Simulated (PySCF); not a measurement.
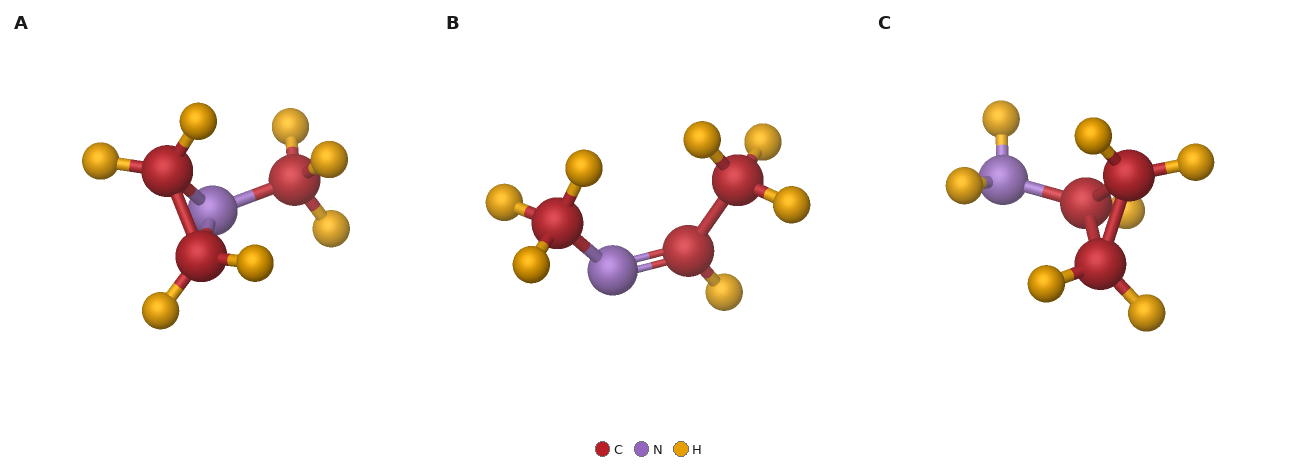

3 stationary structures of one formula. Geometries: PBE0-D3(BJ)/def2-SVP. Electronic energies: PBE0-D3(BJ)/def2-SVP (PySCF 2.14.0), without zero-point energy. No frequency run is at hand to confirm each as a minimum.

### Are they conformers, stereoisomers or constitutional isomers?

They are constitutional isomers of C3H7N: A `CN1CC1`, B `C/C=N\C`, C `NC1CC1`.

### Which structure is the most stable?

B is lowest; C lies 18.6 kJ/mol above it, A lies 56.3 kJ/mol above it.

Cost: 3 timed runs behind this (PBE0-D3(BJ)/def2-SVP geometry optimisation; inputs of 11 atoms) needed 6.3 to 35 s of wall time each, on one thread (processor not recorded).
